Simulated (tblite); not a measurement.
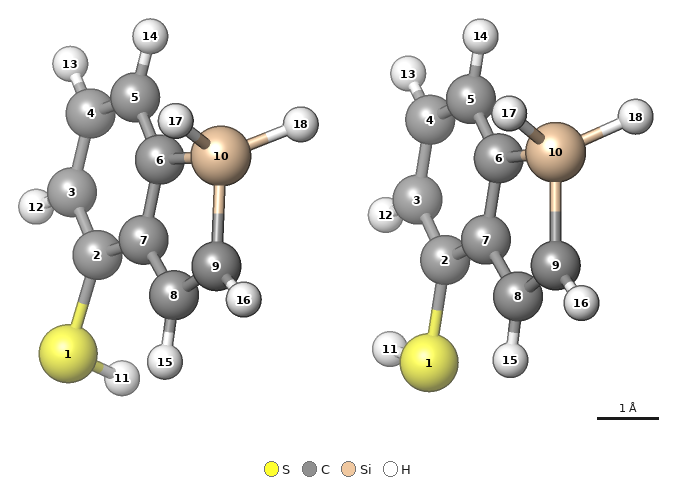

Two geometries of C8H8SSi, drawn at one scale. One is the start of a relaxation, the other its converged end. Style: ball-and-stick. Shown from a free direction.

These are results of GFN2-xTB geometry optimisation, gas phase in tblite 0.8.0, not measurements. 

> Which of the two is the end point?

The right one is the relaxed one. The largest move after the best rigid fit is that of H11, 1.25 Å. Largest moves by element: H 1.25 Å, S 0.43 Å, C 0.21 Å, Si 0.15 Å. Some distances before and after: S1–H11 1.415 → 1.332 Å, C7–C8 1.407 → 1.454 Å, C9–Si10 1.841 → 1.882 Å, C8–H15 1.120 → 1.082 Å. Bond angles that change, for instance: C2–S1–H11 106.7° → 95.7°, C5–C6–C7 126.1° → 119.9°, C9–Si10–H17 108.4° → 114.3°. Among other motions, torsion angles change about S1–C2 by about 80°. Over 95 geometry steps the energy falls by 13.6 kcal/mol. Cost: 0.94 s on 1 thread of Arm Neoverse V1, with other jobs on the host.
